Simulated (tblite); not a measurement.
## Geometry relaxation of Si₃H₅ClO₃

- system: Si₃H₅ClO₃
- method: GFN2-xTB geometry optimisation, gas phase (tblite 0.8.0)

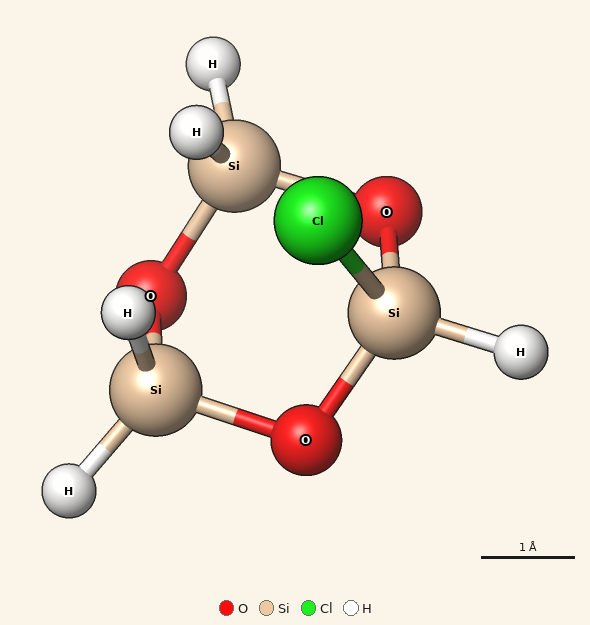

**Figure 1.** The input geometry (ball-and-stick view, seen at a tilt).

Input
```
{"job": {"kind": "relax", "xc": "GFN2-xTB", "basis": "xTB"}, "charge": 0, "multiplicity": 1}
O     -0.512125     1.459801     0.964517
Si     0.483821     1.449391    -0.448212
O      1.755626     0.315805    -0.131023
Si     1.007861    -1.232918    -0.150328
O     -0.052243    -1.332234     1.220651
Si    -1.206672    -0.101451     1.043125
Cl    -2.128918    -0.433023    -0.833709
H      0.988086     2.762024    -0.812971
H     -0.309596     0.895475    -1.540261
H      2.020366    -2.276638    -0.155709
H      0.128401    -1.290549    -1.349276
H     -2.147695    -0.188956     2.155575
```

The first line tells a small driver script what to run in tblite; the rest is the geometry in Å.

Hardware: 1 CPU thread, shared host.

Run as:
```bash
OMP_NUM_THREADS=1 python <driver script> task.json out
```

Log
```
step      E/eV     max force
  0    -674.63136    3.043
  1    -675.06928    2.192
  2    -675.53926    1.555
  3    -675.63025    0.956
  4    -675.74921    0.898
  5    -675.83422    1.119
  6    -676.06319    1.621
  7    -676.26093    1.453
  8    -676.40754    0.978
  9    -676.50402    0.999
 10    -676.56700    0.852
 11    -676.64276    0.744
 12    -676.72140    0.919
 13    -676.81804    0.993
 14    -676.90540    0.628
 15    -676.93900    0.568
 16    -676.95832    0.797
 17    -676.97615    0.265
 18    -676.98363    0.194
 19    -676.99069    0.230
 20    -676.99512    0.209
 21    -676.99993    0.142
 22    -677.00183    0.114
 23    -677.00330    0.137
 24    -677.00482    0.098
 25    -677.00658    0.094
 26    -677.00733    0.089
 27    -677.00804    0.076
 28    -677.00853    0.053
 29    -677.00900    0.059
 30    -677.00928    0.043
 31    -677.00941    0.034
 32    -677.00948    0.023
 33    -677.00955    0.024
 34    -677.00964    0.032
 35    -677.00977    0.033
 36    -677.00992    0.041
 37    -677.01007    0.034
 38    -677.01018    0.035
 39    -677.01027    0.034
 40    -677.01040    0.032
 41    -677.01062    0.043
 42    -677.01091    0.051
 43    -677.01116    0.039
 44    -677.01129    0.029
 45    -677.01139    0.030
 46    -677.01153    0.033
 47    -677.01173    0.039
 48    -677.01193    0.033
 49    -677.01203    0.017
 50    -677.01207    0.014
 51    -677.01209    0.013
 52    -677.01213    0.019
 53    -677.01217    0.020
 54    -677.01220    0.012
 55    -677.01220    0.004
```

Trajectory as extended XYZ (Å, eV, eV/Å), 18 of the 29 frames kept, from step=0 to step=55
```
12
Properties=species:S:1:pos:R:3:forces:R:3 step=0 energy=-674.63136
O    -0.5121    1.4598    0.9645    0.2730  -2.3720  -1.8870
Si    0.4838    1.4494   -0.4482    1.0270  -0.0730   1.2390
O     1.7556    0.3158   -0.1310   -2.8840  -0.5460  -0.5360
Si    1.0079   -1.2329   -0.1503    0.4850   0.5540   0.7690
O    -0.0522   -1.3322    1.2207   -0.1560   1.9600  -2.1870
Si   -1.2067   -0.1015    1.0431    0.3040   0.0560   0.2830
Cl   -2.1289   -0.4330   -0.8337   -0.5020  -0.0210   1.5860
H     0.9881    2.7620   -0.8130    0.0670  -0.2210   0.5350
H    -0.3096    0.8955   -1.5403    0.3740   0.5810  -0.1590
H     2.0204   -2.2766   -0.1557   -0.1720   0.3440   0.3930
H     0.1284   -1.2905   -1.3493    0.7170  -0.3690   0.3710
H    -2.1477   -0.1890    2.1556    0.4680   0.1070  -0.4070
12
Properties=species:S:1:pos:R:3:forces:R:3 step=4 energy=-675.74921
O    -0.4993    1.3317    0.8504   -0.2480   0.0200  -0.1760
Si    0.5101    1.4625   -0.4380    0.2390  -0.3650   0.2480
O     1.6237    0.2862   -0.1661   -0.0560   0.0360  -0.3190
Si    1.0223   -1.2404   -0.1465    0.1250   0.3910   0.1360
O    -0.0518   -1.2264    1.0900   -0.2110  -0.1220  -0.0450
Si   -1.2453   -0.1136    1.0195    0.3430   0.0660   0.1340
Cl   -2.2013   -0.4398   -0.6778   -0.8760  -0.1960  -0.0290
H     1.0116    2.7576   -0.7412    0.3380   0.3750   0.4510
H    -0.2594    0.9726   -1.5527   -0.1080   0.2510  -0.6450
H     2.0232   -2.2485   -0.0976    0.3680  -0.1330   0.4550
H     0.2028   -1.3383   -1.3262    0.0000  -0.3900  -0.5490
H    -2.1097   -0.1769    2.1486    0.0840   0.0690   0.3390
12
Properties=species:S:1:pos:R:3:forces:R:3 step=6 energy=-676.06319
O    -0.5261    1.3116    0.7916   -0.2830  -0.0690  -0.3430
Si    0.5084    1.4748   -0.4793    0.6660  -0.2180   0.8010
O     1.6277    0.2794   -0.2159   -0.5070   0.0140  -0.4330
Si    1.0340   -1.2619   -0.1780    0.3390   0.6010   0.5350
O    -0.0648   -1.2199    1.0431   -0.3230  -0.1480  -0.2160
Si   -1.2909   -0.1302    0.9953    1.2100   0.3530   1.0190
Cl   -2.3674   -0.4699   -0.5675   -1.0050  -0.2920  -0.9320
H     1.0730    2.7966   -0.6242    0.0860  -0.1480   0.4340
H    -0.2269    1.0689   -1.6323   -0.3320   0.0320  -0.7840
H     2.0720   -2.2396    0.0074    0.0540   0.1260   0.3410
H     0.2621   -1.4238   -1.3755   -0.1490  -0.3180  -0.5930
H    -2.0743   -0.1592    2.1978    0.2450   0.0680   0.1720
12
Properties=species:S:1:pos:R:3:forces:R:3 step=10 energy=-676.56700
O    -0.6113    1.2506    0.5943   -0.2320   0.3490  -0.1770
Si    0.5452    1.5188   -0.5440   -0.1680   0.1070  -0.1240
O     1.5788    0.2585   -0.3782    0.0430   0.0150  -0.2100
Si    1.0872   -1.2963   -0.2267   -0.1370  -0.0480  -0.0410
O    -0.1205   -1.2167    0.8837   -0.2280  -0.4960  -0.0430
Si   -1.3422   -0.1489    0.9878    0.0020   0.0500  -0.1510
Cl   -2.8321   -0.5601   -0.3072    0.4270   0.0680   0.2110
H     1.2093    2.8226   -0.2926   -0.2860  -0.7980   0.0840
H    -0.1386    1.3361   -1.8524    0.2810   0.2300   0.3610
H     2.1599   -2.1672    0.2900   -0.4410   0.5320  -0.0670
H     0.4324   -1.6633   -1.5042    0.3050  -0.0560   0.3150
H    -1.9413   -0.1075    2.3119    0.4350   0.0480  -0.1560
12
Properties=species:S:1:pos:R:3:forces:R:3 step=14 energy=-676.90540
O    -0.7689    1.2523    0.3509   -0.0730  -0.2650   0.1730
Si    0.5292    1.5410   -0.6006   -0.1550  -0.0960   0.0730
O     1.4899    0.2306   -0.5902    0.0070  -0.0600   0.1830
Si    1.0716   -1.3029   -0.2571   -0.2080  -0.1740  -0.0440
O    -0.2599   -1.3237    0.6970   -0.0780   0.3680  -0.0210
Si   -1.3518   -0.1437    0.9435   -0.5310  -0.2010  -0.2670
Cl   -3.0624   -0.6100   -0.0334    0.5730   0.1460   0.1840
H     1.2521    2.6116    0.0366    0.0960   0.0940   0.0860
H     0.0135    1.6360   -1.9454   -0.0650   0.1730  -0.2350
H     2.1057   -1.9330    0.5241    0.1280   0.0720   0.1240
H     0.6717   -1.8897   -1.5207   -0.0010  -0.1350  -0.1100
H    -1.6638   -0.0417    2.3578    0.3080   0.0770  -0.1450
12
Properties=species:S:1:pos:R:3:forces:R:3 step=16 energy=-676.95832
O    -0.8405    1.2297    0.2539    0.0460  -0.0900   0.0500
Si    0.5074    1.5431   -0.6137    0.0830  -0.0370   0.1790
O     1.4380    0.2105   -0.6670   -0.1510  -0.0350   0.1610
Si    1.0447   -1.3139   -0.2670    0.1550  -0.0560   0.0570
O    -0.3284   -1.3432    0.6084    0.0280   0.1640  -0.0150
Si   -1.3828   -0.1502    0.9086    0.4210   0.1460   0.4790
Cl   -3.0839   -0.6142    0.0913   -0.6660  -0.1650  -0.4060
H     1.2615    2.5048    0.1678   -0.0330   0.0470  -0.0370
H     0.0794    1.7679   -1.9746   -0.0830   0.1570  -0.1420
H     2.0722   -1.8157    0.6151    0.0890   0.0180   0.1040
H     0.7766   -1.9827   -1.5132   -0.0940  -0.2130  -0.2370
H    -1.5173   -0.0094    2.3527    0.2040   0.0620  -0.1910
12
Properties=species:S:1:pos:R:3:forces:R:3 step=20 energy=-676.99512
O    -0.8686    1.2080    0.2012   -0.0100   0.1010   0.0260
Si    0.5048    1.5500   -0.6149   -0.0520  -0.0510  -0.0690
O     1.3969    0.1953   -0.6947    0.0240  -0.0230   0.0160
Si    1.0514   -1.3347   -0.2752   -0.0180  -0.0370  -0.0520
O    -0.3529   -1.3369    0.5547    0.0570  -0.0940   0.0030
Si   -1.3922   -0.1496    0.9094   -0.0410  -0.0440  -0.1690
Cl   -3.1548   -0.6275    0.1463    0.0030   0.0230  -0.0460
H     1.2615    2.4580    0.2301   -0.0510   0.0490  -0.0620
H     0.1145    1.8578   -1.9888    0.0120   0.0570   0.2010
H     2.0642   -1.7564    0.6740    0.0080  -0.0040  -0.0070
H     0.8293   -2.0525   -1.5221   -0.0150  -0.0380   0.0930
H    -1.4272    0.0151    2.3423    0.0840   0.0620   0.0660
12
Properties=species:S:1:pos:R:3:forces:R:3 step=24 energy=-677.00482
O    -0.8814    1.2175    0.2008   -0.0030  -0.0630  -0.0040
Si    0.4963    1.5393   -0.6115    0.0360   0.0240   0.0880
O     1.3892    0.1867   -0.6949   -0.0170  -0.0020  -0.0400
Si    1.0489   -1.3449   -0.2785    0.0110   0.0130   0.0520
O    -0.3569   -1.3497    0.5466   -0.0480   0.0040  -0.0120
Si   -1.3920   -0.1539    0.8953   -0.0030  -0.0150   0.0250
Cl   -3.1575   -0.6245    0.1348    0.0330   0.0200  -0.0130
H     1.2476    2.4491    0.2291    0.0210   0.0830   0.0170
H     0.1181    1.8913   -1.9636   -0.0600   0.0400  -0.0640
H     2.0603   -1.7376    0.6823    0.0400  -0.0460   0.0070
H     0.8340   -2.0792   -1.5110   -0.0200  -0.0620   0.0030
H    -1.3797    0.0325    2.3329    0.0110   0.0030  -0.0590
12
Properties=species:S:1:pos:R:3:forces:R:3 step=26 energy=-677.00733
O    -0.8759    1.2172    0.2133    0.0430  -0.0370  -0.0340
Si    0.4990    1.5384   -0.6043    0.0180   0.0860  -0.0150
O     1.3951    0.1862   -0.6896   -0.0480   0.0220  -0.0060
Si    1.0519   -1.3465   -0.2751    0.0190  -0.0100   0.0160
O    -0.3515   -1.3502    0.5543   -0.0340  -0.0160  -0.0130
Si   -1.3927   -0.1582    0.8934   -0.0230   0.0050   0.0260
Cl   -3.1544   -0.6208    0.1184    0.0490   0.0130  -0.0090
H     1.2472    2.4746    0.2152   -0.0070   0.0000   0.0000
H     0.1050    1.8879   -1.9585   -0.0200   0.0020   0.0230
H     2.0698   -1.7550    0.6747    0.0050  -0.0180  -0.0110
H     0.8202   -2.0806   -1.5073   -0.0010  -0.0350   0.0270
H    -1.3869    0.0338    2.3279    0.0000  -0.0100  -0.0040
12
Properties=species:S:1:pos:R:3:forces:R:3 step=30 energy=-677.00928
O    -0.8758    1.2104    0.2023   -0.0040   0.0140   0.0120
Si    0.5005    1.5476   -0.6040    0.0000  -0.0240  -0.0010
O     1.3818    0.1852   -0.6976    0.0010  -0.0090  -0.0010
Si    1.0517   -1.3488   -0.2723   -0.0170   0.0110  -0.0070
O    -0.3609   -1.3585    0.5436    0.0130   0.0000   0.0010
Si   -1.3925   -0.1601    0.8914    0.0420   0.0030   0.0020
Cl   -3.1527   -0.6176    0.1189   -0.0130   0.0010  -0.0150
H     1.2460    2.4778    0.2235    0.0070   0.0000   0.0090
H     0.1016    1.9067   -1.9518   -0.0120   0.0190  -0.0240
H     2.0712   -1.7528    0.6793   -0.0130   0.0080  -0.0110
H     0.8257   -2.1015   -1.4949    0.0110  -0.0110   0.0240
H    -1.3698    0.0383    2.3242   -0.0140  -0.0140   0.0120
12
Properties=species:S:1:pos:R:3:forces:R:3 step=32 energy=-677.00948
O    -0.8763    1.2113    0.2010    0.0030   0.0000   0.0170
Si    0.5005    1.5479   -0.6048   -0.0020  -0.0040   0.0010
O     1.3804    0.1850   -0.6994    0.0020  -0.0040  -0.0050
Si    1.0504   -1.3480   -0.2724    0.0030  -0.0040   0.0000
O    -0.3620   -1.3609    0.5425    0.0080   0.0180   0.0060
Si   -1.3900   -0.1598    0.8912   -0.0080   0.0000   0.0060
Cl   -3.1520   -0.6171    0.1187    0.0090   0.0080  -0.0040
H     1.2461    2.4762    0.2257    0.0030  -0.0060   0.0000
H     0.1010    1.9097   -1.9522   -0.0080   0.0160  -0.0150
H     2.0696   -1.7511    0.6791   -0.0040   0.0080  -0.0010
H     0.8277   -2.1042   -1.4919    0.0040  -0.0190  -0.0010
H    -1.3687    0.0377    2.3249   -0.0100  -0.0140  -0.0050
12
Properties=species:S:1:pos:R:3:forces:R:3 step=36 energy=-677.00992
O    -0.8727    1.2137    0.2083    0.0120   0.0070  -0.0010
Si    0.4996    1.5480   -0.6070   -0.0040   0.0150  -0.0090
O     1.3792    0.1843   -0.7022   -0.0130   0.0090  -0.0260
Si    1.0501   -1.3486   -0.2733    0.0060   0.0010  -0.0070
O    -0.3592   -1.3582    0.5455   -0.0020  -0.0060   0.0040
Si   -1.3886   -0.1591    0.8929   -0.0170   0.0060  -0.0140
Cl   -3.1471   -0.6129    0.1111   -0.0030   0.0030  -0.0070
H     1.2466    2.4760    0.2241    0.0010  -0.0140  -0.0140
H     0.0948    1.9171   -1.9539    0.0080  -0.0140   0.0380
H     2.0690   -1.7497    0.6771    0.0230   0.0020   0.0210
H     0.8286   -2.1151   -1.4864   -0.0030  -0.0050  -0.0100
H    -1.3734    0.0312    2.3260   -0.0080  -0.0040   0.0250
12
Properties=species:S:1:pos:R:3:forces:R:3 step=40 energy=-677.01040
O    -0.8649    1.2177    0.2204   -0.0160  -0.0060   0.0120
Si    0.4994    1.5495   -0.6085    0.0040  -0.0190   0.0230
O     1.3773    0.1848   -0.7087   -0.0110  -0.0220  -0.0200
Si    1.0520   -1.3480   -0.2739    0.0020  -0.0060   0.0140
O    -0.3537   -1.3545    0.5528   -0.0020   0.0080  -0.0080
Si   -1.3887   -0.1574    0.8948    0.0100  -0.0080   0.0210
Cl   -3.1413   -0.6075    0.0973    0.0000   0.0030  -0.0090
H     1.2495    2.4784    0.2153    0.0250   0.0090   0.0060
H     0.0864    1.9162   -1.9506   -0.0080  -0.0010  -0.0150
H     2.0742   -1.7520    0.6748   -0.0030   0.0230  -0.0080
H     0.8249   -2.1218   -1.4830    0.0020   0.0180   0.0090
H    -1.3883    0.0214    2.3316   -0.0020   0.0020  -0.0240
12
Properties=species:S:1:pos:R:3:forces:R:3 step=42 energy=-677.01091
O    -0.8631    1.2214    0.2283   -0.0040  -0.0160   0.0210
Si    0.4980    1.5485   -0.6074    0.0040  -0.0020   0.0040
O     1.3684    0.1811   -0.7264    0.0010  -0.0220   0.0030
Si    1.0529   -1.3482   -0.2735    0.0060  -0.0200   0.0120
O    -0.3525   -1.3527    0.5537    0.0010   0.0080   0.0010
Si   -1.3880   -0.1563    0.8965   -0.0150  -0.0190   0.0290
Cl   -3.1375   -0.6017    0.0874    0.0090   0.0030   0.0000
H     1.2565    2.4729    0.2132    0.0290   0.0080   0.0160
H     0.0817    1.9215   -1.9460   -0.0180   0.0060  -0.0270
H     2.0781   -1.7422    0.6780   -0.0200   0.0320  -0.0210
H     0.8278   -2.1310   -1.4770    0.0020   0.0140   0.0120
H    -1.3954    0.0134    2.3354    0.0030   0.0060  -0.0510
12
Properties=species:S:1:pos:R:3:forces:R:3 step=46 energy=-677.01153
O    -0.8603    1.2233    0.2388    0.0270  -0.0040   0.0000
Si    0.4959    1.5478   -0.6074    0.0040   0.0080  -0.0020
O     1.3545    0.1744   -0.7484    0.0000   0.0180   0.0060
Si    1.0524   -1.3504   -0.2730   -0.0170   0.0190  -0.0070
O    -0.3528   -1.3519    0.5532   -0.0040  -0.0230   0.0100
Si   -1.3889   -0.1574    0.8984    0.0080  -0.0010  -0.0320
Cl   -3.1330   -0.5942    0.0767   -0.0200  -0.0080  -0.0040
H     1.2680    2.4621    0.2158    0.0060  -0.0170  -0.0050
H     0.0740    1.9354   -1.9421   -0.0100  -0.0080   0.0130
H     2.0795   -1.7210    0.6824    0.0140   0.0100   0.0130
H     0.8349   -2.1473   -1.4666   -0.0060  -0.0050  -0.0110
H    -1.3973    0.0060    2.3346   -0.0040   0.0120   0.0180
12
Properties=species:S:1:pos:R:3:forces:R:3 step=50 energy=-677.01207
O    -0.8475    1.2243    0.2569   -0.0050  -0.0020  -0.0050
Si    0.4968    1.5490   -0.6070    0.0000  -0.0070   0.0010
O     1.3464    0.1723   -0.7626    0.0080  -0.0010   0.0070
Si    1.0507   -1.3488   -0.2724    0.0030  -0.0010  -0.0010
O    -0.3504   -1.3551    0.5616   -0.0050   0.0020  -0.0130
Si   -1.3895   -0.1600    0.8973    0.0050   0.0020   0.0090
Cl   -3.1291   -0.5885    0.0589    0.0090  -0.0020   0.0000
H     1.2832    2.4554    0.2100    0.0060  -0.0020  -0.0030
H     0.0589    1.9360   -1.9362   -0.0090   0.0060   0.0020
H     2.0851   -1.7039    0.6819    0.0030   0.0040   0.0050
H     0.8330   -2.1542   -1.4605   -0.0060  -0.0030  -0.0050
H    -1.4109    0.0004    2.3346   -0.0080   0.0050   0.0020
12
Properties=species:S:1:pos:R:3:forces:R:3 step=52 energy=-677.01213
O    -0.8469    1.2246    0.2579   -0.0050   0.0000   0.0000
Si    0.4968    1.5482   -0.6067    0.0010   0.0060  -0.0070
O     1.3471    0.1724   -0.7625    0.0090  -0.0070   0.0060
Si    1.0508   -1.3484   -0.2724    0.0100  -0.0170  -0.0010
O    -0.3506   -1.3552    0.5613    0.0010   0.0040  -0.0100
Si   -1.3887   -0.1598    0.8978   -0.0110  -0.0050   0.0100
Cl   -3.1275   -0.5884    0.0572    0.0090  -0.0020   0.0020
H     1.2845    2.4549    0.2084    0.0080   0.0010   0.0020
H     0.0569    1.9356   -1.9350   -0.0090   0.0050  -0.0010
H     2.0861   -1.7033    0.6821   -0.0080   0.0060  -0.0040
H     0.8317   -2.1543   -1.4608   -0.0020   0.0040   0.0050
H    -1.4134    0.0003    2.3352   -0.0030   0.0040  -0.0020
12
Properties=species:S:1:pos:R:3:forces:R:3 step=55 energy=-677.01220
O    -0.8450    1.2245    0.2607    0.0000   0.0020   0.0000
Si    0.4971    1.5478   -0.6068    0.0010   0.0030  -0.0010
O     1.3482    0.1719   -0.7620    0.0000   0.0000  -0.0010
Si    1.0512   -1.3492   -0.2727    0.0020  -0.0020   0.0000
O    -0.3505   -1.3553    0.5605    0.0020   0.0010   0.0000
Si   -1.3885   -0.1602    0.8988   -0.0030   0.0000  -0.0030
Cl   -3.1247   -0.5881    0.0535   -0.0010  -0.0030   0.0000
H     1.2882    2.4540    0.2059    0.0020  -0.0010  -0.0010
H     0.0515    1.9365   -1.9331   -0.0020   0.0000   0.0020
H     2.0872   -1.7003    0.6821   -0.0040  -0.0020  -0.0010
H     0.8296   -2.1554   -1.4601    0.0020   0.0020   0.0030
H    -1.4175    0.0006    2.3357    0.0010   0.0000   0.0020
```

Summary

- outcome: converged
- total energy: −677.0122 eV
- wall time: 1.4 s
- peak memory: 0.18 GiB

Hardware used: one thread of Arm Neoverse V2. The machine was shared with other jobs.
